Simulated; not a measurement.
Single-point calculation of AlAs

AlAs (slab, 4 atoms in the cell), computed with DFT, PBE, dispersion d3bj, plane waves, PAW, no spin polarisation.

Figures and captions count atoms from 1; the log counts them from 0 in places.

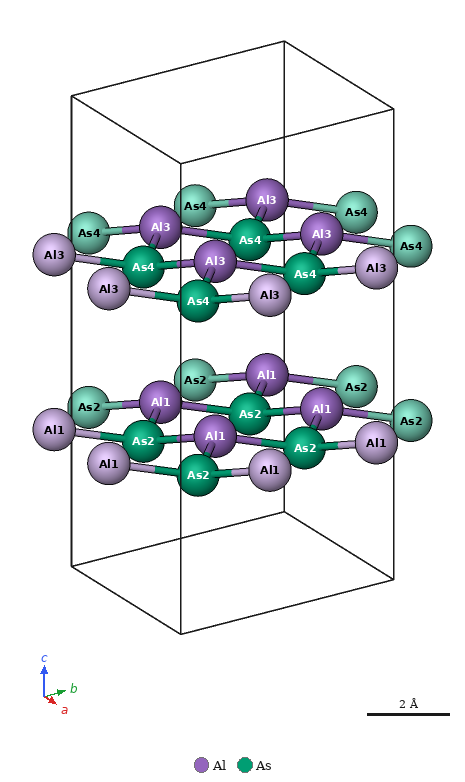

The structure (ball-and-stick view of the 2 × 2 repeat of the cell, with the vacuum cut short, seen slightly off an axis; neighbours outside the cell are drawn fainter; atoms are numbered from 1 in the order of the input). Near neighbours in the crystal (not all of them lie inside the picture): Al has 3 As at 2.38 Å; As has 3 Al at 2.38 Å.

### Input file
```yaml
crystal:
  lattice:
    - [4.0383929911, 0.0, 0.0]
    - [-2.0191964956, 3.4973509208, 0.0]
    - [0.0, 0.0, 34.4388368562]
  atoms:
    - { symbol: Al, position: [0.3333333333, 0.6666666667, 0.4428172229] }
    - { symbol: As, position: [0.6666666667, 0.3333333333, 0.4291118847] }
    - { symbol: Al, position: [0.3333333333, 0.6666666667, 0.5711175774] }
    - { symbol: As, position: [0.6666666667, 0.3333333333, 0.556953315] }
  periodic: [true, true, false]
basis:
  ecutwfc: 420
  precision: f64
kpoints:
  mp_grid: { grid: [12, 12, 1] }
hamiltonian:
  xc: pbe
  dispersion: d3bj
scf:
  occupations: { method: gaussian, width: 0.02 }
  eigensolver: { kind: davidson }
output:
  forces: true
  eigenvalues: true
  stress: true
```

Hardware: 1 thread of AMD EPYC (Zen 5), 32 GiB of memory available, shared host.

Launched with:
```bash
dft run input.yaml --threads 1 --pin off --max-ram 2560MiB --backend cpu --events-out ev --progress --plain --runs-dir out
```

### The program's output
```
Engine: dft, x86_64-unknown-linux-gnu
Pseudopotentials: kind: paw
Pseudopotential: Al, paw, valence charge 3, recommended cutoff 420 eV (normal), Al.paw
Pseudopotential: As, paw, valence charge 15, recommended cutoff 420 eV (normal), As.paw
Functional definition: PBE
  parameter kappa = 0.804
  parameter beta = 0.06672455060314922
  exchange = pbe_x(kappa = kappa, mu = beta*pi^2/3)
  correlation = pbe_c(beta = beta)
Crystal: 4 atoms, lattice volume = 486.403 Å³
Basis set: ecut = 420 eV, 9535 PW (Γ), exchange–correlation on 54×54×480 points (8 copies of the dense FFT grid, shifted against one another)
Bands: 22, of which v1, the nominal top of the filled ones, is band 18 counted from 1 (17 counted from 0)
Symmetry: 6 space group operations
Space group: P3m1 (ITA 156), of the structure as read, at distance tolerance 7.9e-5 Å
k-points: 19 of 144 (time reversal used)
Non-local potential: Al, projectors of the file, l = 0: 2, l = 1: 2, l = 2: 1
Non-local potential: As, projectors of the file, l = 0: 2, l = 1: 2, l = 2: 3, l = 3: 1
PAW form: soft (Blöchl's): semilocal exchange-correlation on the pseudo side does not see the compensation charge
PAW one-centre angular grid: Al, 110 points (default); XC on 64 Gauss nodes
PAW one-centre angular grid: As, 590 points (default); XC on 64 Gauss nodes
Initial density: superposition of atomic densities (neutral atoms: chi_scale 0, normalization atom), corrected by the library's trained network
Initial wavefunctions: pseudopotential atomic-orbital guess
Functional: x = pbe(κ = 0.804, μ = 0.2195149727645171), c = pbe(β = 0.06672455060314922)
SCF iter   1: F=—  HF=-10787.876919 eV  |F-HF|=—  |Δ(HF+E_count)|=         —  Δρ=1.49e-3  dr2=4.83e-2  ethr=1.77e-3  ⟨swp⟩=12.2  Hψ=2033  notcnv=4
preconditioner: auto → Resta (q_TF=auto, 1.768 Å⁻¹)  ε∞=1.8  [insulator: Δε(μ)=1.152 eV  Ē_g=7.372 eV  σ=0.020 eV  W_gap=1.00  n_scr=18 (ndim 8)  ℏωp=6.7 eV  f_vac=0.731  D(μ)=0.00/eV (n_scr^D=0)  ε∞_Penn≈1.8  vacuum switching on, ρ_ref=3.9e-3 e/Å³]
SCF iter   2: F=—  HF=-10787.869162 eV  |F-HF|=—  |Δ(HF+E_count)|=   7.76e-3  Δρ=8.99e-4  dr2=1.07e-2  ethr=1.34e-4  ⟨swp⟩=5.9  Hψ=1173  notcnv=0  defer=33
SCF iter   3: F=—  HF=-10787.868247 eV  |F-HF|=—  |Δ(HF+E_count)|=   9.15e-4  Δρ=3.74e-4  dr2=2.84e-3  ethr=2.98e-5  ⟨swp⟩=5.5  Hψ=1179  notcnv=0  defer=20
iter 4 solved again at ethr=4.66e-7 eV; its pass at ethr=7.88e-6 eV (dr2=1.68e-4 eV) is discarded
SCF iter   4: F=—  HF=-10787.868193 eV  |F-HF|=—  |Δ(HF+E_count)|=   5.41e-5  Δρ=1.50e-4  dr2=1.76e-4  ethr=4.66e-7  ⟨swp⟩=3.7  Hψ=1978  notcnv=0  defer=15
SCF iter   5: F=—  HF=-10787.868278 eV  |F-HF|=—  |Δ(HF+E_count)|=   8.58e-5  Δρ=5.00e-5  dr2=3.21e-5  ethr=4.66e-7  ⟨swp⟩=3.6  Hψ=911  notcnv=0  defer=12
SCF iter   6: F=—  HF=-10787.868332 eV  |F-HF|=—  |Δ(HF+E_count)|=   5.37e-5  Δρ=1.60e-5  dr2=5.00e-6  ethr=8.92e-8  ⟨swp⟩=4.1  Hψ=939  notcnv=0  defer=7
SCF iter   7: F=—  HF=-10787.868333 eV  |F-HF|=—  |Δ(HF+E_count)|=   9.00e-7  Δρ=7.48e-6  dr2=2.55e-7  ethr=1.39e-8  ⟨swp⟩=3.4  Hψ=858  notcnv=0  defer=6
SCF iter   8: F=-10787.868334 eV  HF=-10787.868334 eV  |F-HF|=2.27e-8  |Δ(HF+E_count)|=   6.48e-7  Δρ=1.54e-6  dr2=3.07e-8  ethr=7.09e-10  ⟨swp⟩=4.9  Hψ=1315  notcnv=0  defer=4
SCF 1 converged in 8 iterations: F = -10787.868334 eV  dr2 = 3.07e-8
  Residual-converged pass: ⟨swp⟩=4.4  Hψ=1197  notcnv=0  max |occ|·‖R‖ = 6.5e-6 eV (tolerance 6.7e-6 eV)  dr2=3.26e-8  dr2_onsite=2.91e-8  max |Δocc| = 7.9e-205
  greatest PAW one-centre occupation: 0.999 electrons in one spin orbital (limit 2), on the As atom at site 3 (counted from 0), in its partial waves of l = 2
```

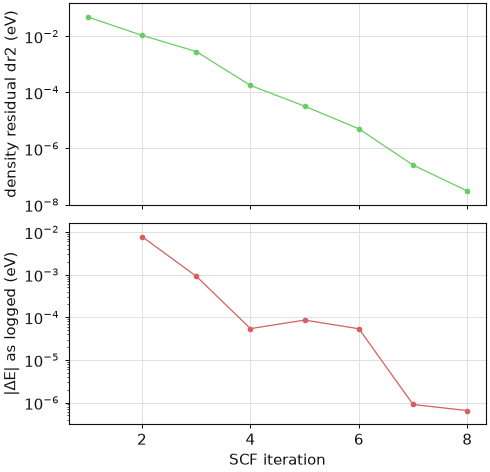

Convergence of the self-consistent field: density residual dr2 and size of the energy change against the SCF iteration. The residual falls at every step.

```
SCF converged after 8 iterations
Free energy (F): -10787.868334 eV
Harris-Foulkes:  -10787.868334 eV  (|F-HF|=2.27e-8)
Internal energy: -10787.868334 eV  (E = F + TS)
E sigma→0 (E₀):  -10787.868334 eV
Fermi energy:    -4.283308 eV
--- Per-component energies (eV) ---
  E_band       = -938.484042
  E_kinetic    = 248.604435
  E_local      = -54711.042501  (includes V_loc(G=0)·N_el)
  E_nonlocal   = -1319.701832
  E_hartree    = 27300.089761
  E_xc         = -235.119527
  E_vxc        = -212.544889  (∫ρ·V_xc dr)
  E_paw        = -4605.557704  (= ΣΔE_a)
  E_vpaw       = 456.028692  (= ΣTr[D̂ρ^β])
  E_aug_tail   = 0.000011  (compensation charges beyond the density's cutoff)
  E_ewald      = 22535.546596
  E_disp       = -0.687574  (pairwise vdW)
  E_smearing   = -0.000000  (= −TS)
  E_closure    = -0.000000  (closes the sum)
  Σ components = -10787.868334   (vs F -10787.868334, Δ=0.00e0)
--- Forces (eV/Å), atoms counted from 1 ---
  atom   1  Al    -0.00000000     0.00000000     0.00175675
  atom   2  As     0.00000000    -0.00000000    -0.00082831
  atom   3  Al    -0.00000000     0.00000000    -0.00008617
  atom   4  As     0.00000000    -0.00000000    -0.00093477
  max |Σ_I F_I| component: 9.25e-5 eV/Å
--- 2D stress c σ (N/m, compression-positive) ---
       -0.366679       0.000000       0.000000
        0.000000      -0.366679       0.000000
        0.000000       0.000000       0.000000
  P = ½ c Tr σ = -0.3667 N/m
--- Band table (eV; the first three rows and the last of 19) ---
  k-point 0: bands = ["-39.8173", "-39.8173", "-39.7893", "-39.7882", "-39.7882", "-39.0204", "-39.0204", "-38.9829", "-38.9829", "-38.9816", "-16.4848", "-15.6936", "-7.9109", "-6.7370", "-6.1200", "-6.1200", "-5.3423", "-5.3423", "-3.8550", "-2.8935", "-1.9123", "-0.8257"]
  k-point 1: bands = ["-39.8173", "-39.8172", "-39.7892", "-39.7882", "-39.7882", "-39.0204", "-39.0203", "-38.9829", "-38.9829", "-38.9816", "-16.4289", "-15.6376", "-7.8662", "-6.8865", "-6.4991", "-6.2210", "-5.8723", "-5.4430", "-3.4231", "-2.4156 (-2.4156°)", "-1.7934", "-0.9250"]
  k-point 2: bands = ["-39.8173", "-39.8169", "-39.7891", "-39.7883", "-39.7882", "-39.0205", "-39.0201", "-38.9830", "-38.9829", "-38.9814", "-16.2668", "-15.4756", "-8.0209", "-7.5436", "-7.0151", "-6.4672", "-6.2587", "-5.6886", "-2.9371", "-1.9295 (-1.9295°)", "-1.7504", "-0.7814"]
  k-point 18: bands = ["-39.8168", "-39.8165", "-39.7885", "-39.7884", "-39.7883", "-39.0199", "-39.0196", "-38.9832", "-38.9831", "-38.9807", "-15.1894", "-14.3985", "-10.5250", "-9.7314", "-8.8032", "-8.0174", "-5.7618", "-4.7120", "-3.7355", "-2.5355", "-0.8870", "0.2947"]
  ° read free of the cell's end (the report's vacuum.weakly_bound_levels)
```

### Key numbers

| quantity | value |
| --- | --- |
| outcome | converged |
| electrons treated | 36 |
| free energy | −10787.8683 eV |
| Fermi energy | −4.283 eV |
| gap on the k-point mesh | 0.86 eV |
| largest force (length of the vector) | 0.002 eV/Å |
| wall time | 10 s |
| peak memory | 0.6 GiB |

### Remarks

Settings chosen away from the usual ones: scf.eigensolver.kind set to davidson; basis.precision set to f64.
